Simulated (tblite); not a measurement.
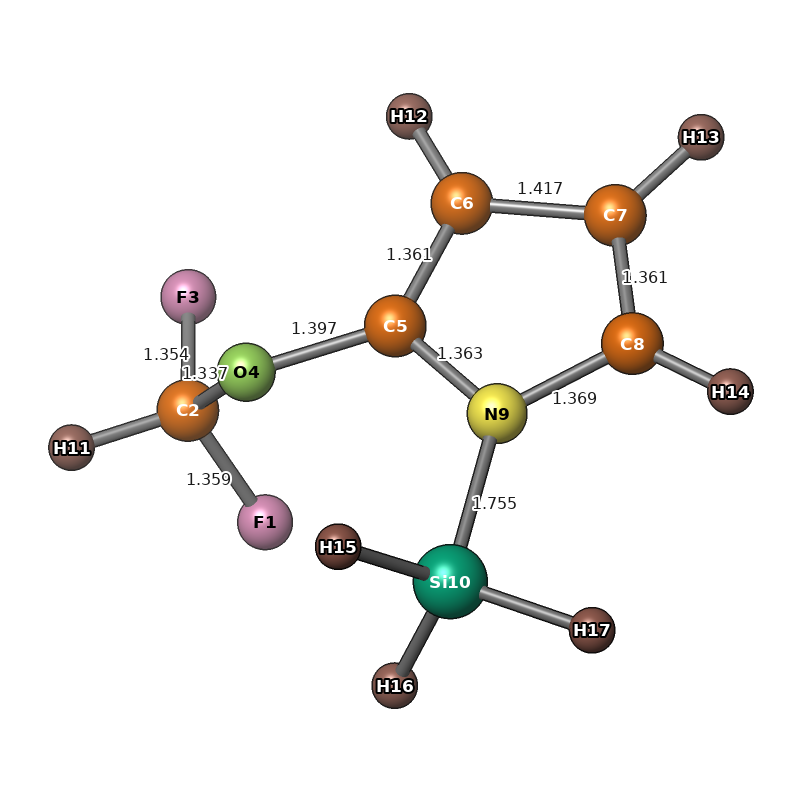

Bond lengths are marked in Å; every bond is drawn as one stick. The computed structure is the end point of a GFN2-xTB optimisation. A GFN2-xTB frequency run at this geometry shows a minimum.

> Which of the marked bonds are single, double, triple or aromatic?

F1–C2 single; C2–F3 single; C2–O4 single; O4–C5 single; C5–C6 aromatic; C5–N9 aromatic; C6–C7 aromatic; C7–C8 aromatic; C8–N9 aromatic; N9–Si10 single.

> Give the structure as SMILES.

FC(F)Oc1cccn1[SiH3]

Time and hardware: the GFN2-xTB harmonic vibrations run behind this (17 atoms in its input) took 1.1 s of wall time on one thread of Arm Neoverse N1, with a peak memory of 0.18 GiB. The host was shared, so the time is rough.
